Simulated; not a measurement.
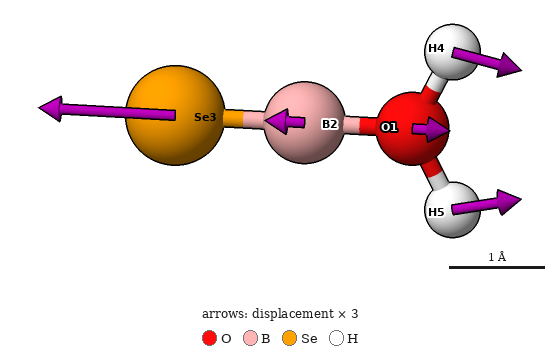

A relaxation of BH₂SeO (charge +1). The starting structure is drawn; purple arrows show the displacements, magnified 3 times. The two geometries are superimposed by the best rigid fit.

A ball-and-stick model, seen at a tilt.

Level of theory: RKS PBE-D4/def2-SVP.

Input file:
```yaml
crystal:
  periodic: [false, false, false]
  atoms:
    - {symbol: O, position_ang: [-0.302852, 0.377976, -0.288965]}
    - {symbol: B, position_ang: [0.313951, -0.391911, 0.299680]}
    - {symbol: Se, position_ang: [1.053859, -1.315446, 1.005795]}
    - {symbol: H, position_ang: [-0.122214, 1.323136, -0.076967]}
    - {symbol: H, position_ang: [-0.942744, 0.006246, -0.939545]}
basis:
  gaussian: {orbitals: def2-SVP}
total_charge: 1
hamiltonian: {xc: pbe, dispersion: d4}
relax: {f_tol: 0.03, max_steps: 250}
```

Command:
```bash
dft run in.yaml --threads 2 --pin off --events-out ev --progress --plain --max-ram 4352MiB
```

Question: Atoms of which element are displaced furthest, and by how much?

Answer: Selenium: up to 0.49 Å, against 0.25 Å for hydrogen.

Question: What happened in the run?

Answer: The largest move after the best rigid fit is that of Se3, 0.49 Å. By element the largest moves are Se 0.49 Å, H 0.25 Å, B 0.15 Å, O 0.14 Å. Near-neighbour distances that change, for instance: O1–Se3 2.527 → 3.155 Å, B2–Se3 1.378 → 1.722 Å, O1–B2 1.149 → 1.432 Å, O1–H4 0.985 → 0.991 Å. Bond angles that change, for instance: H4–O1–H5 128.5° → 114.2°, B2–O1–H4 115.7° → 122.9°. The energy falls by 641.7 kJ/mol in 6 geometry steps. The largest force component goes from 22 to 0.012 eV/Å.

Run time: the run behind this (5 atoms in its input) took 11 s on 2 threads of Arm Neoverse N1. The host was shared, so the time is rough. The program was a development build.
